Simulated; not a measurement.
# Scatterers in a linear Fe chain

Aim: how strongly do single defects scatter electrons in this chain?

Program: an electronic-structure code. Level of theory: DFT RPBE, plane waves, PAW; relaxation of a chain's period, in the first sound run; inputs show where later runs differ. Results are calculated unless marked as measured.

## Step 1: Set-up

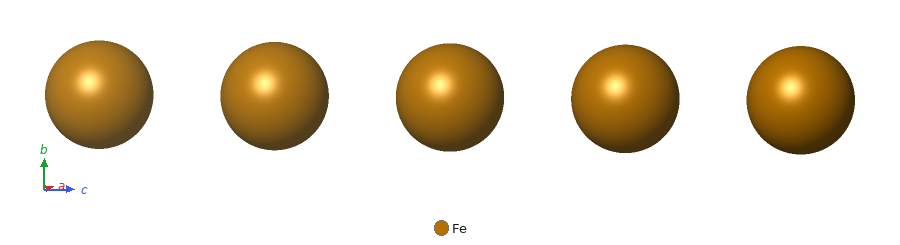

Start, viewed from the side, with the c axis across the page; iron orange. 1×1×4 cells are drawn. Some periodic images of atoms are drawn too.

The cell holds 1 atom: 1 Fe. Cell: a = 7.500 Å, b = 7.500 Å, c = 2.455 Å, α = 90.0°, β = 90.0°, γ = 90.0°. Vacuum lies along a and b. The structure's axis is c.

## Step 2: The relaxed wire

Band widths follow the bond lengths, so the chain is relaxed first. The atoms and the third cell vector are free; the box across stays fixed as vacuum. Moments are seeded so that a magnetic state can form if it lies lower. A Fermi-Dirac smearing is set since the result may be a metal. The pressure printed is a third of the stress's trace over the whole box, vacuum included; only the stress along the axis is relaxed.

The input, input.yaml:

```yaml
crystal:
  lattice:
    - [7.5, 0.0, 0.0]
    - [0.0, 7.5, 0.0]
    - [0.0, 0.0, 2.4552]
  atoms:
    - { symbol: Fe, position: [0.5, 0.5, 0.0], spin: 3.0 }
magnetization:
  spin_polarized: true
kpoints:
  mp_grid: { grid: [1, 1, 33] }
scf:
  occupations: { method: fermi_dirac, width: 0.05 }
hamiltonian:
  xc: rpbe
relax:
  cell: { fix: [a, b, alpha, beta, gamma] }
  max_steps: 60
```

Started as:

```
$ dft run input.yaml --threads 4 --pin off --max-ram 8192MiB --backend cpu --events-out ev --progress --plain --runs-dir out
```

Numbers of over 12 decimals in the logs are rounded to 6 here.

What it wrote:

```text
Engine: dft, x86_64-unknown-linux-gnu
Pseudopotentials: kind: paw
Pseudopotential: Fe, paw, valence charge 16, recommended cutoff 420 eV (normal), Fe.paw
Functional definition: RPBE
  parameter kappa = 0.804
  parameter beta = 0.066725
  exchange = rpbe_x(kappa = kappa, mu = beta*pi^2/3)
  correlation = pbe_c(beta = beta)
Crystal: 1 atoms, lattice volume = 138.105 Å³
Basis set: ecut = 420 eV, 2681 PW (Γ), exchange–correlation on 108×108×36 points (8 copies of the dense FFT grid, shifted against one another)
Bands: 14, of which v1, the nominal top of the filled ones, is band 8 counted from 1 (7 counted from 0)
Symmetry: 16 space group operations
Space group: P4/mmm (ITA 123), of the structure as read, at distance tolerance 5.2e-5 Å
Magnetic group: BNS 123.339 (UNI 999), of the structure as read, at distance tolerance 5.2e-5 Å
k-points: 17 of 33
Non-local potential: Fe, projectors of the file, l = 0: 3, l = 1: 2, l = 2: 3, l = 3: 1
PAW form: soft (Blöchl's): semilocal exchange-correlation on the pseudo side does not see the compensation charge
PAW frozen core: Fe, regenerated for the run's functional, and the local potential with it (the file was generated under x = pbe(κ = 0.804, μ = 0.219515), c = pbe(β = 0.066725))
PAW one-centre angular grid: Fe, 590 points (default); XC on 64 Gauss nodes
Initial density: superposition of atomic densities (neutral atoms: chi_scale 0, normalization atom)
Starting moments: Σ|m| = 3 μB on 1 of 1 site
Initial wavefunctions: pseudopotential atomic-orbital guess
Functional: x = rpbe, c = pbe(β = 0.066725)
SCF iter   1: F=—  HF=-4481.596791 eV  |F-HF|=—  |Δ(HF+E_count)|=         —  Δρ=2.92e-2 (↑2.92e-2 ↓1.71e-2)  dr2=1.33e0  dr2_m=4.61e-1  M=3.440 μB ∫|m|=3.447 μB  β_m=0.30  ethr=3.10e-3  ⟨swp⟩=5.4  Hψ=2695  notcnv=0
Mixer restart at iter 1: flushing history
preconditioner: auto → LDOS  [metal: Δε(μ)=0.009 eV  Ē_g=5.716 eV  σ=0.050 eV  W_gap=0.04  n_scr=20 (ndim 8)  ℏωp=8.9 eV  f_vac=0.670  D(μ)=4.96/eV (n_scr^D=28)]
spin=Collinear: LDOS preconditioning applied to the charge; magnetization (m = ρ↑ − ρ↓) channel mixes plain (no charge-response kernel on spin).
SCF iter   2: F=—  HF=-4481.899320 eV  |F-HF|=—  |Δ(HF+E_count)|=   3.03e-1  Δρ=1.68e-2 (↑1.68e-2 ↓1.43e-2)  dr2=4.22e-1  dr2_m=2.43e-1  M=3.475 μB ∫|m|=3.485 μB  β_m=0.55  ethr=3.10e-3  ⟨swp⟩=2.5  Hψ=1074  notcnv=0  defer=6
SCF iter   3: F=—  HF=-4482.302841 eV  |F-HF|=—  |Δ(HF+E_count)|=   4.04e-1  Δρ=3.92e-3 (↑3.57e-3 ↓3.92e-3)  dr2=2.02e-2  dr2_m=1.07e-2  M=3.421 μB ∫|m|=3.445 μB  β_m=0.59  ethr=2.64e-3  ⟨swp⟩=2.9  Hψ=875  notcnv=0  defer=6
SCF iter   4: F=—  HF=-4482.352523 eV  |F-HF|=—  |Δ(HF+E_count)|=         —  Δρ=1.99e-3 (↑1.13e-3 ↓1.99e-3)  dr2=2.10e-3  dr2_m=1.79e-3  M=3.405 μB ∫|m|=3.433 μB  β_m=0.59  ethr=1.26e-4  ⟨swp⟩=3.1  Hψ=1075  notcnv=0  defer=6
Mixer restart at iter 4: flushing history
SCF iter   5: F=—  HF=-4482.359303 eV  |F-HF|=—  |Δ(HF+E_count)|=   6.78e-3  Δρ=1.27e-3 (↑5.57e-4 ↓1.27e-3)  dr2=6.28e-4  dr2_m=7.47e-4  M=3.398 μB ∫|m|=3.426 μB  β_m=0.79  ethr=1.31e-5  ⟨swp⟩=2.2  Hψ=855  notcnv=0  defer=6
SCF iter   6: F=—  HF=-4482.362982 eV  |F-HF|=—  |Δ(HF+E_count)|=   3.68e-3  Δρ=4.01e-4 (↑2.92e-4 ↓4.01e-4)  dr2=1.88e-4  dr2_m=5.99e-5  M=3.396 μB ∫|m|=3.424 μB  β_m=0.84  ethr=3.92e-6  ⟨swp⟩=2.3  Hψ=965  notcnv=0  defer=6
SCF iter   7: F=—  HF=-4482.363085 eV  |F-HF|=—  |Δ(HF+E_count)|=   1.03e-4  Δρ=2.64e-4 (↑2.09e-4 ↓2.64e-4)  dr2=1.25e-4  dr2_m=2.12e-5  M=3.395 μB ∫|m|=3.424 μB  β_m=0.86  ethr=1.18e-6  ⟨swp⟩=2.0  Hψ=938  notcnv=0  defer=6
SCF iter   8: F=—  HF=-4482.363087 eV  |F-HF|=—  |Δ(HF+E_count)|=   2.57e-6  Δρ=1.46e-4 (↑5.87e-5 ↓1.46e-4)  dr2=2.73e-5  dr2_m=6.49e-6  M=3.396 μB ∫|m|=3.424 μB  β_m=0.87  ethr=7.80e-7  ⟨swp⟩=2.1  Hψ=761  notcnv=0  defer=6
SCF iter   9: F=—  HF=-4482.363084 eV  |F-HF|=—  |Δ(HF+E_count)|=   3.00e-6  Δρ=5.86e-5 (↑1.68e-5 ↓5.86e-5)  dr2=3.88e-6  dr2_m=9.36e-7  M=3.396 μB ∫|m|=3.424 μB  β_m=0.93  ethr=1.70e-7  ⟨swp⟩=2.2  Hψ=767  notcnv=0  defer=6
SCF iter  10: F=—  HF=-4482.363087 eV  |F-HF|=—  |Δ(HF+E_count)|=   2.37e-6  Δρ=1.39e-5 (↑5.87e-6 ↓1.39e-5)  dr2=1.45e-7  dr2_m=7.80e-8  M=3.396 μB ∫|m|=3.424 μB  β_m=0.94  ethr=2.42e-8  ⟨swp⟩=2.0  Hψ=875  notcnv=0  defer=6
SCF iter  11: F=—  HF=-4482.363086 eV  |F-HF|=—  |Δ(HF+E_count)|=   7.92e-7  Δρ=6.47e-6 (↑1.32e-6 ↓6.47e-6)  dr2=1.54e-8  dr2_m=1.50e-8  M=3.396 μB ∫|m|=3.424 μB  β_m=0.97  ethr=9.07e-10  ⟨swp⟩=2.5  Hψ=865  notcnv=0  defer=6
SCF iter  12: F=-4482.363085 eV  HF=-4482.363086 eV  |F-HF|=2.84e-7  |Δ(HF+E_count)|=  4.38e-10  Δρ=9.52e-7 (↑2.26e-7 ↓9.52e-7)  dr2=5.21e-10  dr2_m=2.99e-10  M=3.396 μB ∫|m|=3.424 μB  ethr=9.60e-11  ⟨swp⟩=1.9  Hψ=1652  notcnv=0
SCF 1 converged in 12 iterations: F = -4482.363085 eV  dr2 = 5.21e-10
  greatest PAW one-centre occupation: 1.004 electrons in one spin orbital (limit 2), on the Fe atom at site 0 (counted from 0), in its partial waves of l = 1
relax step   1: F+E_penalty+E_count = -4482.36308550 eV  Δ(F+E_penalty+E_count) = +0.000e0 eV  max|allowed force component| = 0.000e0 eV/Å  Δτ_max = 0.0000 Å  P = -0.692 GPa  Ω = 138.105 Å³  fix = [a, b, alpha, beta, gamma]  reactions: a -0.184, b -0.184 GPa  (12 SCF iters, dr2 threshold 1.00e-7 eV, accepted)
Crystal: 1 atoms, lattice volume = 135.205 Å³
Basis set: ecut = 420 eV, 2625 PW (Γ), exchange–correlation on 108×108×36 points (8 copies of the dense FFT grid, shifted against one another)
Initial density: handed on by an earlier stage of this run
Starting moments: Σ|m| = 3 μB on 1 of 1 site; this step starts from the density that it was given
Initial wavefunctions: those handed on with the density
iter 1 solved again at ethr=1.78e-5 eV; its pass at ethr=3.10e-3 eV (dr2=2.85e-3 eV) is discarded
SCF iter   1: F=—  HF=-4482.389035 eV  |F-HF|=—  |Δ(HF+E_count)|=         —  Δρ=1.54e-3 (↑6.83e-4 ↓1.54e-3)  dr2=3.21e-3  dr2_m=4.92e-4  M=3.394 μB ∫|m|=3.418 μB  β_m=0.65  ethr=1.78e-5  ⟨swp⟩=1.7  Hψ=3041  notcnv=0
preconditioner: auto → LDOS  [metal: Δε(μ)=0.046 eV  Ē_g=5.784 eV  σ=0.050 eV  W_gap=0.22  n_scr=8 (ndim 8)  ℏωp=9.0 eV  f_vac=0.700  D(μ)=2.47/eV (n_scr^D=12)]
spin=Collinear: LDOS preconditioning applied to the charge; magnetization (m = ρ↑ − ρ↓) channel mixes plain (no charge-response kernel on spin).
SCF iter   2: F=—  HF=-4482.388675 eV  |F-HF|=—  |Δ(HF+E_count)|=   3.60e-4  Δρ=4.93e-4 (↑2.39e-4 ↓4.93e-4)  dr2=1.54e-4  dr2_m=8.49e-5  M=3.393 μB ∫|m|=3.417 μB  β_m=0.54  ethr=1.78e-5  ⟨swp⟩=2.1  Hψ=832  notcnv=0
[...]
SCF iter   6: F=—  HF=-4482.403493 eV  |F-HF|=—  |Δ(HF+E_count)|=   2.07e-6  Δρ=2.43e-5 (↑1.99e-5 ↓2.43e-5)  dr2=4.22e-7  dr2_m=3.90e-7  M=3.374 μB ∫|m|=3.391 μB  β_m=0.94  ethr=5.11e-9  ⟨swp⟩=2.8  Hψ=1000  notcnv=0
SCF iter   7: F=—  HF=-4482.403493 eV  |F-HF|=—  |Δ(HF+E_count)|=   6.37e-7  Δρ=1.24e-5 (↑1.76e-6 ↓1.24e-5)  dr2=1.14e-7  dr2_m=4.37e-8  M=3.374 μB ∫|m|=3.391 μB  β_m=0.97  ethr=2.64e-9  ⟨swp⟩=2.6  Hψ=873  notcnv=0
SCF iter   8: F=—  HF=-4482.403494 eV  |F-HF|=—  |Δ(HF+E_count)|=   8.67e-8  Δρ=3.56e-6 (↑1.21e-6 ↓3.56e-6)  dr2=2.38e-8  dr2_m=2.28e-9  M=3.374 μB ∫|m|=3.391 μB  β_m=0.98  ethr=7.15e-10  ⟨swp⟩=2.9  Hψ=796  notcnv=0
SCF iter   9: F=-4482.403493 eV  HF=-4482.403493 eV  |F-HF|=5.97e-8  |Δ(HF+E_count)|=   3.12e-8  Δρ=1.25e-6 (↑2.18e-7 ↓1.25e-6)  dr2=1.40e-9  dr2_m=3.86e-10  M=3.374 μB ∫|m|=3.391 μB  ethr=1.49e-10  ⟨swp⟩=3.0  Hψ=1582  notcnv=0
SCF 3 converged in 9 iterations: F = -4482.403493 eV  dr2 = 1.40e-9
relax step   3: F+E_penalty+E_count = -4482.40349344 eV  Δ(F+E_penalty+E_count) = -1.462e-2 eV  max|allowed force component| = 0.000e0 eV/Å  Δτ_max = 0.0000 Å  P = -0.063 GPa  Ω = 130.067 Å³  energy of the carried Pulay correction = +5.058e-4 eV  fix = [a, b, alpha, beta, gamma]  reactions: a -0.191, b -0.191 GPa  (9 SCF iters, dr2 threshold 1.00e-7 eV, accepted)
[...]
relax step   4: F+E_penalty+E_count = -4482.40393158 eV  Δ(F+E_penalty+E_count) = -4.381e-4 eV  max|allowed force component| = 0.000e0 eV/Å  Δτ_max = 0.0000 Å  P = -0.125 GPa  Ω = 130.844 Å³  energy of the carried Pulay correction = +4.555e-4 eV  fix = [a, b, alpha, beta, gamma]  reactions: a -0.191, b -0.191 GPa  (8 SCF iters, dr2 threshold 9.48e-8 eV, accepted)
Basis set: ecut = 420 eV, 2527 PW (Γ), exchange–correlation on 108×108×32 points (8 copies of the dense FFT grid, shifted against one another)
Initial wavefunctions: pseudopotential atomic-orbital guess (no wavefunctions were taken with the density)
iter 1 solved again at ethr=8.39e-8 eV; its pass at ethr=3.10e-3 eV (dr2=1.34e-5 eV) is discarded
SCF iter   1: F=—  HF=-4482.403359 eV  |F-HF|=—  |Δ(HF+E_count)|=         —  Δρ=6.30e-5 (↑3.59e-5 ↓6.30e-5)  dr2=7.83e-6  dr2_m=3.47e-7  M=3.381 μB ∫|m|=3.399 μB  β_m=0.65  ethr=8.39e-8  ⟨swp⟩=3.1  Hψ=3971  notcnv=0
preconditioner: auto → LDOS  [metal: Δε(μ)=0.052 eV  Ē_g=5.954 eV  σ=0.050 eV  W_gap=0.26  n_scr=8 (ndim 8)  ℏωp=9.2 eV  f_vac=0.704  D(μ)=2.50/eV (n_scr^D=12)]
spin=Collinear: LDOS preconditioning applied to the charge; magnetization (m = ρ↑ − ρ↓) channel mixes plain (no charge-response kernel on spin).
SCF iter   2: F=—  HF=-4482.403362 eV  |F-HF|=—  |Δ(HF+E_count)|=   2.14e-6  Δρ=4.67e-5 (↑4.67e-5 ↓2.72e-5)  dr2=5.47e-6  dr2_m=1.49e-7  M=3.381 μB ∫|m|=3.399 μB  β_m=0.59  ethr=4.89e-8  ⟨swp⟩=2.0  Hψ=789  notcnv=0
SCF iter   3: F=—  HF=-4482.403361 eV  |F-HF|=—  |Δ(HF+E_count)|=   9.03e-7  Δρ=1.35e-5 (↑1.35e-5 ↓1.23e-5)  dr2=2.85e-7  dr2_m=1.15e-7  M=3.381 μB ∫|m|=3.399 μB  β_m=0.64  ethr=3.42e-8  ⟨swp⟩=2.0  Hψ=597  notcnv=0
SCF iter   4: F=—  HF=-4482.403359 eV  |F-HF|=—  |Δ(HF+E_count)|=   1.29e-6  Δρ=1.10e-5 (↑1.10e-5 ↓2.88e-6)  dr2=1.91e-7  dr2_m=3.31e-8  M=3.381 μB ∫|m|=3.399 μB  β_m=0.71  ethr=1.78e-9  ⟨swp⟩=2.3  Hψ=876  notcnv=0
SCF iter   5: F=—  HF=-4482.403360 eV  |F-HF|=—  |Δ(HF+E_count)|=   3.64e-7  Δρ=1.82e-6 (↑1.82e-6 ↓1.59e-6)  dr2=1.60e-9  dr2_m=2.79e-9  M=3.381 μB ∫|m|=3.399 μB  β_m=0.76  ethr=1.19e-9  ⟨swp⟩=2.0  Hψ=686  notcnv=0
SCF iter   6: F=—  HF=-4482.403360 eV  |F-HF|=—  |Δ(HF+E_count)|=   7.89e-9  Δρ=1.74e-6 (↑1.74e-6 ↓1.03e-6)  dr2=1.59e-9  dr2_m=1.64e-9  M=3.381 μB ∫|m|=3.399 μB  β_m=0.88  ethr=1.00e-11  ⟨swp⟩=2.5  Hψ=778  notcnv=0
SCF iter   7: F=—  HF=-4482.403360 eV  |F-HF|=—  |Δ(HF+E_count)|=   9.42e-9  Δρ=7.91e-7 (↑1.24e-7 ↓7.91e-7)  dr2=4.07e-10  dr2_m=1.57e-10  M=3.381 μB ∫|m|=3.399 μB  β_m=0.74  ethr=9.97e-12  ⟨swp⟩=2.9  Hψ=790  notcnv=0
SCF iter   8: F=—  HF=-4482.403360 eV  |F-HF|=—  |Δ(HF+E_count)|=   6.95e-9  Δρ=3.04e-7 (↑8.99e-8 ↓3.04e-7)  dr2=2.72e-11  dr2_m=4.05e-11  M=3.381 μB ∫|m|=3.399 μB  β_m=0.87  ethr=2.54e-12  ⟨swp⟩=3.0  Hψ=826  notcnv=0
SCF iter   9: F=—  HF=-4482.403360 eV  |F-HF|=—  |Δ(HF+E_count)|=  5.39e-10  Δρ=1.16e-7 (↑1.16e-7 ↓6.87e-8)  dr2=1.02e-11  dr2_m=7.02e-12  M=3.381 μB ∫|m|=3.399 μB  β_m=0.71  ethr=1.00e-12  ⟨swp⟩=3.0  Hψ=814  notcnv=0
SCF iter  10: F=—  HF=-4482.403360 eV  |F-HF|=—  |Δ(HF+E_count)|=  4.82e-10  Δρ=1.87e-8 (↑1.87e-8 ↓1.04e-8)  dr2=5.53e-13  dr2_m=9.42e-14  M=3.381 μB ∫|m|=3.399 μB  β_m=0.76  ethr=1.00e-12  ⟨swp⟩=2.2  Hψ=566  notcnv=0
SCF iter  11: F=-4482.403360 eV  HF=-4482.403360 eV  |F-HF|=2.64e-11  |Δ(HF+E_count)|=  8.19e-12  Δρ=8.69e-9 (↑4.02e-9 ↓8.69e-9)  dr2=6.75e-14  dr2_m=4.38e-14  M=3.381 μB ∫|m|=3.399 μB  ethr=1.00e-12  ⟨swp⟩=3.7  Hψ=1687  notcnv=0
SCF 5 converged in 11 iterations: F = -4482.403360 eV  dr2 = 6.75e-14
relax step   5: F+E_penalty+E_count = -4482.40335976 eV  Δ(F+E_penalty+E_count) = +5.718e-4 eV  max|allowed force component| = 0.000e0 eV/Å  Δτ_max = 0.0000 Å  P = -0.122 GPa  Ω = 130.844 Å³  fix = [a, b, alpha, beta, gamma]  reactions: a -0.189, b -0.189 GPa  stress off target by 1.23e-2 GPa on what of the cell is left free  SCF on the basis re-selected at this cell (its energy is not comparable with the rows above)  (11 SCF iters)
basis re-selected at this cell: Δ(F+E_penalty+E_count) = +5.718e-4 eV, ΔP = +0.004 GPa vs the last step (what re-selecting the basis moved, of the pressure what is left beyond the Pulay correction that the steps carried, after the strain that the cell walked since its last selection, with what the two solves' SCF thresholds leave and, on support functions, any second-order correction that the steps lacked; it is no measure of the basis error at this ecutwfc). The dense FFT grid was sized anew with the basis: this SCF ran on 54×54×16 points, the steps before it on 54×54×18, so part of this shift can come from that change (see relax.cell in the input reference). [rest of the remark cut]
SCF converged after 11 iterations
Magnetization: 3.3807 μB (9.6903 up, 6.3097 down)
Absolute magnetization: 3.3986 μB (∫|ρ↑−ρ↓|, with the PAW one-centre terms)
Spin contamination: 0.0238 ħ² per cell (⟨S²⟩ above its minimum at these occupations)
Per-site moments (μB) at R_I (Å): [(3.051830, 0.959523)]
Free energy (F): -4482.403360 eV
Harris-Foulkes:  -4482.403360 eV  (|F-HF|=2.64e-11)
Internal energy: -4482.382889 eV  (E = F + TS)
E sigma→0 (E₀):  -4482.393125 eV
Entropy (-TS):   -0.020470 eV (-20.470 meV/atom)
Fermi energy:    -1.759453 eV
--- Per-component energies (eV) ---
  E_band       = -539.625347
  E_kinetic    = 344.710213
  E_local      = -5660.604726  (includes V_loc(G=0)·N_el)
  E_nonlocal   = 228.854359
  E_hartree    = 2501.771390
  E_xc         = -113.059671
  E_vxc        = -144.615109  (∫ρ·V_xc dr)
  E_paw        = -1378.689831  (= ΣΔE_a)
  E_vpaw       = -311.513726  (= ΣTr[D̂ρ^β])
  E_aug_tail   = 0.000837  (compensation charges beyond the density's cutoff)
  E_ewald      = -405.317341
  E_core_change = -0.048119  (= ΣΔE_core)
  E_smearing   = -0.020470  (= −TS)
  E_closure    = -0.000000  (closes the sum)
  Σ components = -4482.403360   (vs F -4482.403360, Δ=0.00e0)
--- Forces (eV/Å), atoms counted from 1 ---
  atom   1  Fe    -0.00000000     0.00000000     0.00000000
  max |Σ_I F_I| component: 2.02e-28 eV/Å
--- Stress (GPa, compression-positive) ---
       -0.188503       0.000000       0.000000
        0.000000      -0.188503       0.000000
        0.000000       0.000000       0.012338
  P = ⅓ Tr σ = -0.1216 GPa (-1.216 kbar)
--- Relaxed structure (4 steps of the walk, 4 accepted, 1 SCFs on fresh bases) ---
  F+E_penalty+E_count = -4482.40335976 eV   max|allowed force component| = 0.000e0 eV/Å   (the final SCF, on the basis selected at the relaxed cell)
  cell:  # Å, volume = 130.8440 Å³
    - [7.5, 0.0, 0.0]
    - [0.0, 7.5, 0.0]
    - [0.0, 0.0, 2.326116]
  atoms:
    - { symbol: Fe, position: [0.500000, 0.500000, 0.0] }
```

Wall time 2.6 s (4 threads of AMD EPYC 9R45, shared host); peak memory 0.48 GiB.

Step by step:

```csv
step,energy less that of the first step (eV),largest force component (eV/Å),pressure (GPa),volume (Å³)
1,0.0000,0.0000,-0.69,138.10
2,-0.0258,0.0000,-0.49,135.21
3,-0.0404,0.0000,-0.06,130.07
4,-0.0408,0.0000,-0.13,130.84
5*,-0.0403,0.0000,-0.12,130.84
```

Relaxation steps marked * repeat the geometry before them on a plane-wave basis chosen anew for their cell, so energy and pressure can jump there.

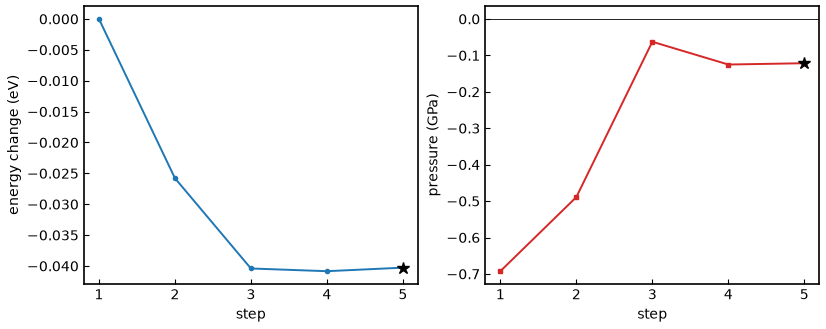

Energy and pressure along the relaxation. Stars mark steps on a basis chosen anew.

```csv
cell as run,before,after,change
c (Å),2.455,2.326,-5.3 %
```

The relaxed structure:

```xyz
1
Lattice="7.5000 0.0000 0.0000 0.0000 7.5000 0.0000 0.0000 0.0000 2.3261" Properties=species:S:1:pos:R:3
Fe    3.7500    3.7500    0.0000
```

This step gave:

| Item | Value |
| --- | --- |
| energy at zero smearing | -4482.3931 eV |
| total moment | 3.381 μB |
| absolute moment | 3.399 μB |
| cell length along the wire | 2.326 Å |

Site moment by atom:

```csv
atom,site moment (μB)
Fe1,3.05
```

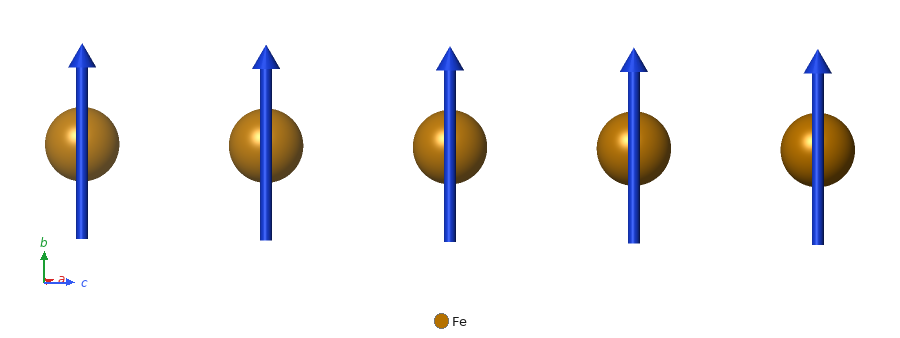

Site moment as arrows, the longest 3.05 μB. Up and down stand for the sign. Arrows give size and sign along the axis of quantisation, drawn up and down the page. 1×1×4 cells are drawn. Some periodic images of atoms are drawn too.

The cell's length comes to 2.326 Å with an absolute moment of 3.40 μB a cell.

[end of part 1 of 7]

[Logs are printed without paths, hosts, clocks, repeated set-up lines and the standing remarks that a program may print on its own settings, such as how far it seeks lower states.]

[Hosts, paths, dates, database ids (printed as entryN), source tags and the programs' standing remarks are cut or masked in the printed files.]
